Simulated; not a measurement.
# AlGa2N2: a trial structure relaxed, part 3 of 3

Where does this trial cell of AlGa2N2 go when cell and atoms are let free?

DFT PBE, scalar-relativistic, plane waves, PAW. Earlier steps stand in the parts before.

**5. Spin check on a coarse mesh**

File input.yaml:

```yaml
crystal:
  lattice:
    - [-2.0620261132, 2.0620261132, 4.6289932898]
    - [2.0620261132, -2.0620261132, 4.6289932898]
    - [2.0620261132, 2.0620261132, -4.6289932898]
  atoms:
    - { symbol: Al, position: [0.0, 0.0, 0.0] }
    - { symbol: Ga, position: [0.75, 0.25, 0.5] }
    - { symbol: Ga, position: [0.25, 0.75, 0.5] }
    - { symbol: "N", position: [0.1993281631, 0.1993281631, 0.0], spin: 1.0 }
    - { symbol: "N", position: [0.8006718369, 0.8006718369, 0.0], spin: 1.0 }
basis:
  ecutwfc: 420
kpoints:
  mp_grid: { grid: [6, 6, 6] }
hamiltonian:
  xc: pbe
scf:
  occupations: { method: gaussian, width: 0.1 }
  lower_state_search: "off"
output:
  forces: true
  stress: true
  eigenvalues: true
  populations: true
magnetization:
  spin_polarized: true
```

Command:

```
> dft run input.yaml --threads 1 --pin off --max-ram 2560MiB --backend cpu --events-out ev --progress --plain --runs-dir out
```

Standard output, shortened:

```text
[...]
SCF converged after 17 iterations
Magnetization: -0.0000 μB (19.5000 up, 19.5000 down)
Absolute magnetization: 0.0000 μB (∫|ρ↑−ρ↓|, with the PAW one-centre terms)
Spin contamination: 0.0000 ħ² per cell (⟨S²⟩ above its minimum at these occupations)
[...]
        0.000000       0.211318      -0.000000
        0.000000      -0.000000       0.013211
  P = ⅓ Tr σ = 0.1453 GPa (1.453 kbar)
--- Band table (eV; the first three rows and the last of 60) ---
[... band rows left out ...]
[...]
--- Löwdin populations: 5 sites ---
  site symbol       q [e]    m [muB]
     0     Al      2.2173    -0.0000
     1     Ga     12.5028    -0.0000
     2     Ga     12.5028    -0.0000
     3      N      5.8012    -0.0000
     4      N      5.8012    -0.0000
  spilling = 0.004481 (of n_electrons = 39.000000)
```

Wall time 30 s (1 thread of Intel Xeon at 2.50GHz (Skylake/Cascade Lake), shared host); peak memory 0.45 GiB.

Per atom:

```
atom  Löwdin electrons
 Al1              2.22
 Ga2             12.50
 Ga3             12.50
  N4              5.80
  N5              5.80
```

The Löwdin counts miss 0.17 of the 39 electrons, which the atomic orbitals do not span, so they are no charges.

The same cell is solved with trial moments on N. The largest site moment that stays is 0.00 μB and the cell's total 0.00 μB. The workflow keeps spin only above 0.25 μB on a site, so the next run goes without spin.

**6. Final relaxation**

The end of the coarse run is made exact in the group found at a tolerance of 0.06 Å and reduced to its primitive cell.

File input.yaml:

```yaml
crystal:
  lattice:
    - [-2.0620261132, 2.0620261132, 4.6289932898]
    - [2.0620261132, -2.0620261132, 4.6289932898]
    - [2.0620261132, 2.0620261132, -4.6289932898]
  atoms:
    - { symbol: Al, position: [0.0, 0.0, 0.0] }
    - { symbol: Ga, position: [0.75, 0.25, 0.5] }
    - { symbol: Ga, position: [0.25, 0.75, 0.5] }
    - { symbol: "N", position: [0.1993281631, 0.1993281631, 0.0] }
    - { symbol: "N", position: [0.8006718369, 0.8006718369, 0.0] }
basis:
  ecutwfc: 420
kpoints:
  mp_grid: { grid: [12, 12, 12] }
hamiltonian:
  xc: pbe
scf:
  occupations: { method: gaussian, width: 0.1 }
output:
  forces: true
  stress: true
  eigenvalues: true
  write_density: true
  write_potential: true
  elf: true
  volumetric_format: npy
relax:
  adjacent_minimum: "off"
  f_tol: 0.01
  max_steps: 80
  cell: { stress_tol: 0.05 }
```

Command:

```
> dft run input.yaml --threads 1 --pin off --max-ram 2560MiB --backend cpu --events-out ev --progress --plain --runs-dir out
```

Standard output:

```text
Warning: RAYON_NUM_THREADS=1 ignored (pool sized by the plan → 1); use --threads N
[... 10 set-up lines as earlier in the session ...]
Crystal: 5 atoms, lattice volume = 78.729 Å³
Basis set: ecut = 420 eV, 1555 PW (Γ), exchange–correlation on 80×80×80 points (8 copies of the dense FFT grid, shifted against one another)
Bands: 25, of which v1, the nominal top of the filled ones, is band 20 counted from 1 (19 counted from 0)
[... 1 set-up line as earlier in the session ...]
Space group: I4/mmm (ITA 139), of the structure as read, at distance tolerance 4.3e-5 Å
k-points: 163 of 1728
[... 10 set-up lines as earlier in the session ...]
SCF iter   1: F=—  HF=-8869.807341 eV  |F-HF|=—  |Δ(HF+E_count)|=         —  Δρ=7.03e-3  dr2=2.55e-2  ethr=1.77e-3  ⟨swp⟩=6.2  Hψ=17893  notcnv=0
preconditioner: auto → LDOS  [metal: Δε(μ)=0.016 eV  Ē_g=14.279 eV  σ=0.100 eV  W_gap=0.09  n_scr=14 (ndim 8)  ℏωp=26.1 eV  f_vac=0.038  D(μ)=1.61/eV (n_scr^D=10)  β→1.0]
SCF iter   2: F=—  HF=-8869.805572 eV  |F-HF|=—  |Δ(HF+E_count)|=   1.77e-3  Δρ=1.63e-3  dr2=2.12e-3  ethr=6.55e-5  ⟨swp⟩=2.0  Hψ=6707  notcnv=0  defer=16
SCF iter   3: F=—  HF=-8869.805557 eV  |F-HF|=—  |Δ(HF+E_count)|=   1.58e-5  Δρ=8.26e-4  dr2=8.12e-4  ethr=5.45e-6  ⟨swp⟩=2.0  Hψ=7087  notcnv=0  defer=16
SCF iter   4: F=—  HF=-8869.805374 eV  |F-HF|=—  |Δ(HF+E_count)|=   1.83e-4  Δρ=3.78e-4  dr2=9.08e-5  ethr=2.08e-6  ⟨swp⟩=2.0  Hψ=6988  notcnv=0  defer=17
SCF iter   5: F=—  HF=-8869.805276 eV  |F-HF|=—  |Δ(HF+E_count)|=   9.77e-5  Δρ=1.24e-4  dr2=1.24e-5  ethr=2.33e-7  ⟨swp⟩=2.0  Hψ=7115  notcnv=0  defer=17
SCF iter   6: F=—  HF=-8869.805273 eV  |F-HF|=—  |Δ(HF+E_count)|=   2.97e-6  Δρ=3.67e-5  dr2=1.38e-6  ethr=3.19e-8  ⟨swp⟩=2.0  Hψ=6802  notcnv=0  defer=17
SCF iter   7: F=-8869.805273 eV  HF=-8869.805273 eV  |F-HF|=1.49e-9  |Δ(HF+E_count)|=   2.59e-7  Δρ=8.57e-6  dr2=7.22e-8  ethr=2.56e-10  ⟨swp⟩=10.4  Hψ=30528  notcnv=0
SCF 1 converged in 7 iterations: F = -8869.805273 eV  dr2 = 7.22e-8
relax step   1: F+E_penalty+E_count = -8869.80527323 eV  Δ(F+E_penalty+E_count) = +0.000e0 eV  max|allowed force component| = 9.749e-2 eV/Å  Δτ_max = 0.0000 Å  P = +0.523 GPa  Ω = 78.729 Å³  (7 SCF iters, dr2 threshold 1.00e-7 eV, accepted)
Crystal: 5 atoms, lattice volume = 79.044 Å³
[... 2 set-up lines as earlier in the session ...]
iter 1 solved again at ethr=9.79e-7 eV; its pass at ethr=3.10e-3 eV (dr2=3.82e-4 eV) is discarded
SCF iter   1: F=—  HF=-8869.806305 eV  |F-HF|=—  |Δ(HF+E_count)|=         —  Δρ=7.41e-4  dr2=3.85e-4  ethr=9.79e-7  ⟨swp⟩=2.4  Hψ=19906  notcnv=0
preconditioner: auto → LDOS  [metal: Δε(μ)=0.018 eV  Ē_g=14.299 eV  σ=0.100 eV  W_gap=0.10  n_scr=14 (ndim 8)  ℏωp=26.1 eV  f_vac=0.027  D(μ)=1.61/eV (n_scr^D=10)  β→1.0]
SCF iter   2: F=—  HF=-8869.806162 eV  |F-HF|=—  |Δ(HF+E_count)|=   1.43e-4  Δρ=2.98e-4  dr2=5.42e-5  ethr=9.79e-7  ⟨swp⟩=2.0  Hψ=7253  notcnv=0
SCF iter   3: F=—  HF=-8869.806150 eV  |F-HF|=—  |Δ(HF+E_count)|=   1.27e-5  Δρ=4.07e-5  dr2=9.16e-7  ethr=1.39e-7  ⟨swp⟩=2.0  Hψ=7187  notcnv=0
SCF iter   4: F=—  HF=-8869.806150 eV  |F-HF|=—  |Δ(HF+E_count)|=   5.86e-8  Δρ=2.89e-5  dr2=5.93e-7  ethr=1.28e-9  ⟨swp⟩=9.7  Hψ=34836  notcnv=0
SCF iter   5: F=-8869.806149 eV  HF=-8869.806149 eV  |F-HF|=6.05e-8  |Δ(HF+E_count)|=   4.33e-7  Δρ=7.77e-6  dr2=6.13e-8  ethr=1.28e-9  ⟨swp⟩=8.6  Hψ=28050  notcnv=0
SCF 2 converged in 5 iterations: F = -8869.806149 eV  dr2 = 6.13e-8
  Residual-converged pass: ⟨swp⟩=1.0  Hψ=4736  notcnv=0  max |occ|·‖R‖ = 7.1e-9 eV (tolerance 1.0e-8 eV)  dr2=6.13e-8  dr2_onsite=3.67e-8  max |Δocc| = 6.0e-10
relax step   2: F+E_penalty+E_count = -8869.80614929 eV  Δ(F+E_penalty+E_count) = -8.761e-4 eV  max|allowed force component| = 8.319e-2 eV/Å  Δτ_max = 0.0033 Å  P = +0.289 GPa  Ω = 79.044 Å³  energy of the carried Pulay correction = -5.587e-4 eV  (5 SCF iters, dr2 threshold 5.00e-7 eV, accepted)
Crystal: 5 atoms, lattice volume = 79.634 Å³
iter 1 solved again at ethr=3.70e-6 eV; its pass at ethr=3.10e-3 eV (dr2=1.44e-3 eV) is discarded
SCF iter   1: F=—  HF=-8869.806946 eV  |F-HF|=—  |Δ(HF+E_count)|=         —  Δρ=1.56e-3  dr2=1.47e-3  ethr=3.70e-6  ⟨swp⟩=2.0  Hψ=20474  notcnv=0
preconditioner: auto → LDOS  [metal: Δε(μ)=0.013 eV  Ē_g=14.267 eV  σ=0.100 eV  W_gap=0.07  n_scr=14 (ndim 8)  ℏωp=26.0 eV  f_vac=0.028  D(μ)=1.60/eV (n_scr^D=10)  β→1.0]
SCF iter   2: F=—  HF=-8869.806685 eV  |F-HF|=—  |Δ(HF+E_count)|=   2.61e-4  Δρ=5.76e-4  dr2=2.39e-4  ethr=3.70e-6  ⟨swp⟩=2.0  Hψ=7217  notcnv=0
SCF iter   3: F=—  HF=-8869.806564 eV  |F-HF|=—  |Δ(HF+E_count)|=   1.21e-4  Δρ=8.15e-5  dr2=5.29e-6  ethr=6.14e-7  ⟨swp⟩=2.1  Hψ=5589  notcnv=0
SCF iter   4: F=—  HF=-8869.806565 eV  |F-HF|=—  |Δ(HF+E_count)|=   1.05e-6  Δρ=5.92e-5  dr2=2.50e-6  ethr=1.28e-9  ⟨swp⟩=10.4  Hψ=37121  notcnv=0
SCF iter   5: F=-8869.806563 eV  HF=-8869.806563 eV  |F-HF|=1.09e-7  |Δ(HF+E_count)|=   1.89e-6  Δρ=1.34e-5  dr2=2.00e-7  ethr=1.28e-9  ⟨swp⟩=6.9  Hψ=28384  notcnv=0
SCF 3 converged in 5 iterations: F = -8869.806563 eV  dr2 = 2.00e-7
relax step   3: F+E_penalty+E_count = -8869.80656301 eV  Δ(F+E_penalty+E_count) = -4.137e-4 eV  max|allowed force component| = 8.178e-3 eV/Å  Δτ_max = 0.0095 Å  P = +0.005 GPa  Ω = 79.634 Å³  energy of the carried Pulay correction = -1.598e-3 eV  (5 SCF iters, dr2 threshold 5.00e-7 eV, accepted)
Initial wavefunctions: pseudopotential atomic-orbital guess (no wavefunctions were taken with the density)
iter 1 solved again at ethr=1.40e-7 eV; its pass at ethr=3.10e-3 eV (dr2=5.47e-5 eV) is discarded
SCF iter   1: F=—  HF=-8869.807981 eV  |F-HF|=—  |Δ(HF+E_count)|=         —  Δρ=1.59e-4  dr2=1.06e-6  ethr=1.40e-7  ⟨swp⟩=3.1  Hψ=29291  notcnv=0
preconditioner: auto → LDOS  [metal: Δε(μ)=0.013 eV  Ē_g=14.262 eV  σ=0.100 eV  W_gap=0.07  n_scr=14 (ndim 8)  ℏωp=26.0 eV  f_vac=0.028  D(μ)=1.61/eV (n_scr^D=10)  β→1.0]
SCF iter   2: F=—  HF=-8869.808196 eV  |F-HF|=—  |Δ(HF+E_count)|=   2.15e-4  Δρ=2.85e-5  dr2=4.59e-7  ethr=2.72e-9  ⟨swp⟩=2.0  Hψ=7277  notcnv=0
SCF iter   3: F=—  HF=-8869.808195 eV  |F-HF|=—  |Δ(HF+E_count)|=   1.00e-6  Δρ=1.26e-5  dr2=5.28e-8  ethr=1.18e-9  ⟨swp⟩=2.0  Hψ=7263  notcnv=0
SCF iter   4: F=—  HF=-8869.808196 eV  |F-HF|=—  |Δ(HF+E_count)|=   6.31e-7  Δρ=2.71e-6  dr2=2.91e-9  ethr=1.35e-10  ⟨swp⟩=2.0  Hψ=7098  notcnv=0
SCF iter   5: F=—  HF=-8869.808196 eV  |F-HF|=—  |Δ(HF+E_count)|=   4.47e-8  Δρ=5.88e-7  dr2=3.37e-10  ethr=7.45e-12  ⟨swp⟩=2.0  Hψ=6896  notcnv=0
SCF iter   6: F=-8869.808196 eV  HF=-8869.808196 eV  |F-HF|=7.28e-12  |Δ(HF+E_count)|=  7.99e-10  Δρ=1.29e-7  dr2=1.49e-11  ethr=1.00e-12  ⟨swp⟩=6.1  Hψ=19233  notcnv=0
SCF 4 converged in 6 iterations: F = -8869.808196 eV  dr2 = 1.49e-11
relax step   4: F+E_penalty+E_count = -8869.80819594 eV  Δ(F+E_penalty+E_count) = -1.633e-3 eV  max|allowed force component| = 7.882e-3 eV/Å  Δτ_max = 0.0000 Å  P = +0.033 GPa  Ω = 79.634 Å³  stress off target by 4.46e-2 GPa  SCF on the basis re-selected at this cell (its energy is not comparable with the rows above)  (6 SCF iters)
basis re-selected at this cell: Δ(F+E_penalty+E_count) = -1.633e-3 eV, ΔP = +0.028 GPa vs the last step (what re-selecting the basis moved, of the pressure what is left beyond the Pulay correction that the steps carried, after the strain that the cell walked since its last selection, with what the two solves' SCF thresholds leave and, on support functions, any second-order correction that the steps lacked; it is no measure of the basis error at this ecutwfc). This SCF's stress stands 4.46e-2 GPa from its target on what of the cell is left free (relax.cell.stress_tol is 5.00e-2 GPa) and its largest allowed force component is 7.88e-3 eV/Å (relax.f_tol is 1.00e-2 eV/Å): within both
SCF converged after 6 iterations
Free energy (F): -8869.808196 eV
Harris-Foulkes:  -8869.808196 eV  (|F-HF|=7.28e-12)
Internal energy: -8869.800158 eV  (E = F + TS)
E sigma→0 (E₀):  -8869.804177 eV
Entropy (-TS):   -0.008038 eV (-1.608 meV/atom)
Fermi energy:    7.749105 eV
--- Per-component energies (eV) ---
  E_band       = -144.456809
  E_kinetic    = 511.247753
  E_local      = -5381.398119  (includes V_loc(G=0)·N_el)
  E_nonlocal   = 956.152717
  E_hartree    = 2467.589661
  E_xc         = -295.124438
  E_vxc        = -293.899093  (∫ρ·V_xc dr)
  E_paw        = -4703.498526  (= ΣΔE_a)
  E_vpaw       = -871.739301  (= ΣTr[D̂ρ^β])
  E_aug_tail   = -0.000044  (compensation charges beyond the density's cutoff)
  E_ewald      = -2424.769161
  E_smearing   = -0.008038  (= −TS)
  E_closure    = -0.000000  (closes the sum)
  Σ components = -8869.808196   (vs F -8869.808196, Δ=0.00e0)
--- Forces (eV/Å), atoms counted from 1 ---
  atom   1  Al    -0.00000000     0.00000000    -0.00000000
  atom   2  Ga     0.00000000    -0.00000000     0.00000000
  atom   3  Ga     0.00000000     0.00000000     0.00000000
  atom   4  N      0.00000000     0.00000000    -0.00788163
  atom   5  N      0.00000000     0.00000000     0.00788163
  max |Σ_I F_I| component: 1.11e-16 eV/Å
--- Stress (GPa, compression-positive) ---
        0.044568       0.000000       0.000000
        0.000000       0.044568       0.000000
        0.000000       0.000000       0.008919
  P = ⅓ Tr σ = 0.0327 GPa (0.327 kbar)
--- Band table (eV; the first three rows and the last of 163) ---
  k-point 0: bands = ["-9.7249", "-9.1816", "-7.9180", "-7.8382", "-7.8382", "-7.7250", "-7.7250", "-7.7110", "-7.6370", "-7.5571", "-7.5090", "-5.6669", "1.1315", "1.1315", "1.5904", "2.6876", "3.8502", "3.8502", "4.0750", "5.5640", "9.4894", "10.2992", "10.4856", "10.8298", "10.8298"]
  k-point 1: bands = ["-9.6596", "-9.1512", "-7.9092", "-7.8439", "-7.8306", "-7.7369", "-7.7272", "-7.7146", "-7.6499", "-7.5447", "-7.5262", "-5.7654", "0.8644", "1.1713", "1.5165", "2.9074", "3.0101", "3.8433", "4.9252", "6.0366", "8.9790", "9.9556", "10.4043", "11.1470", "11.6010"]
  k-point 2: bands = ["-9.4745", "-9.0620", "-7.8986", "-7.8418", "-7.8107", "-7.7686", "-7.7488", "-7.7149", "-7.6838", "-7.5674", "-7.5123", "-6.0326", "0.3055", "1.1452", "1.3410", "2.3211", "3.4450", "3.8044", "5.7697", "7.1907", "8.3906", "9.6624", "10.2023", "11.4864", "12.9378"]
  k-point 162: bands = ["-9.5922", "-9.2567", "-7.9176", "-7.8350", "-7.8350", "-7.7258", "-7.7258", "-7.7162", "-7.6370", "-7.5090", "-7.4606", "-5.9221", "0.9576", "0.9846", "0.9846", "2.5657", "4.0624", "4.0624", "5.0945", "6.8084", "7.5690", "11.5989", "11.6645", "11.6645", "12.0766"]
--- Relaxed structure (3 steps of the walk, 3 accepted, 1 SCFs on fresh bases) ---
  F+E_penalty+E_count = -8869.80819594 eV   max|allowed force component| = 7.882e-3 eV/Å   (the final SCF, on the basis selected at the relaxed cell)
  cell:  # Å, volume = 79.6337 Å³
    - [-2.070345611031353, 2.070345611031353, 4.644628956138519]
    - [2.070345611031353, -2.070345611031353, 4.644628956138519]
    - [2.070345611031353, 2.070345611031353, -4.644628956138519]
  atoms:
    - { symbol: Al, position: [6.55815615384177e-20, 6.558156153841765e-20, -2.2328409149754388e-35] }
    - { symbol: Ga, position: [0.75, 0.25, 0.5] }
    - { symbol: Ga, position: [0.25, 0.75, 0.5] }
    - { symbol: N, position: [0.1979533002132834, 0.1979533002132834, 1.4582131709195778e-35] }
    - { symbol: N, position: [0.8020466997867165, 0.8020466997867165, 4.0654423184302895e-35] }
```

Run time: 2.7 min. Hardware: 1 thread of Intel Xeon at 2.50GHz (Skylake/Cascade Lake), shared host; peak memory 0.6 GiB.

Relaxation path:

```csv
step,energy from step 1 (eV/cell),largest force component (eV/Å),pressure (GPa),volume (Å³)
1,0.0000,0.0975,0.52,78.73
2,-0.0009,0.0832,0.29,79.04
3,-0.0013,0.0082,0.01,79.63
4,-0.0029,0.0079,0.03,79.63
```

Step 1 is the start. Step 4 repeats the geometry before it on a plane-wave basis chosen anew for that cell, so its energy need not be comparable with the rows above.

Lengths and angles in the start's conventional setting:

|  | before | after | change |
| --- | --- | --- | --- |
| a (Å) | 4.124 | 4.141 | +0.4 % |
| b (Å) | 4.124 | 4.141 | +0.4 % |
| c (Å) | 9.258 | 9.289 | +0.3 % |
| volume (Å³/atom) | 15.75 | 15.93 | +1.1 % |
| shortest distance (Å) | 1.845 | 1.839 | -0.4 % |
| space group (0.01 Å) | I4/mmm | I4/mmm | same |

Forces and stress were held to the start's 16 operations: a distortion of lower symmetry was not tested.

Axes a, b and c in the maps are those of this run's conventional cell (a, b, c = 4.141, 4.141, 9.289 Å).

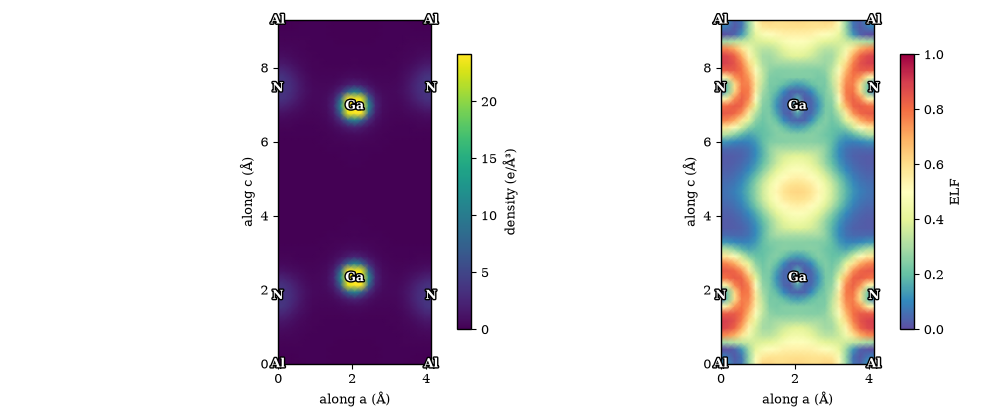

Density (left) and ELF (right) in a lattice plane of the grid's cell (edges 4.14 and 9.29 Å, at 0.000 of the third edge), which holds Al and Ga and N. Only atoms in the plane are labelled; the density scale stops at 24.13 e/Å³. Both are smooth fields of the valence electrons: close to the nuclei they are not physical.

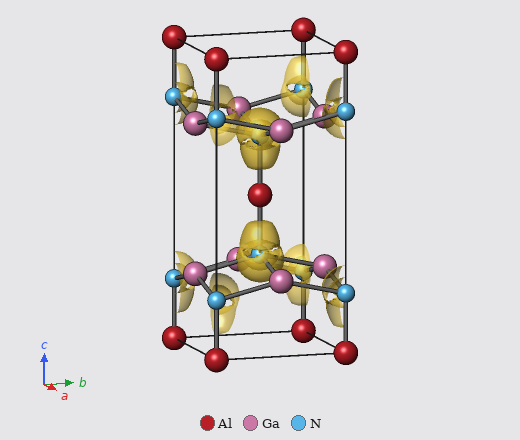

Surface of ELF = 0.78, drawn in one cell.

The highest ELF values outside the cores: 0.90 on the N–Al line, 0.7 Å from N; 0.84 beside N, off the lines to its neighbours, 0.7 Å from N; 0.62 beside Al, off the lines to its neighbours, 1.3 Å from Al.

**7. Summary of results**

This closing draws on all 3 parts. Changes of volume or cell count from the first structure of part 1.

| quantity | value |
| --- | --- |
| symmetry at the end (tolerance 0.05 Å) | space group I4/mmm (No. 139) |
| conventional cell | a = 4.141 Å, b = 4.141 Å, c = 9.289 Å, α = 90.00°, β = 90.00°, γ = 90.00° |
| volume | 15.93 Å³/atom |
| energy over the elements (uncorrected; H, N, O, F and Cl as molecules) | +0.35 eV/atom |
| gap on the mesh | none (metal) |

In words: The space group I4/mmm (No. 139) is kept, and the volume per atom grows by 15.8 % from the first guess. The formation energy is positive, so the separate elements lie lower. No finished test with a distortion of lower symmetry is shown, so the end may be a saddle point. A spin-polarised run here lost its starting moments, which speaks against magnetism, though one start doesn't rule it out. Other magnetic orders were not searched.
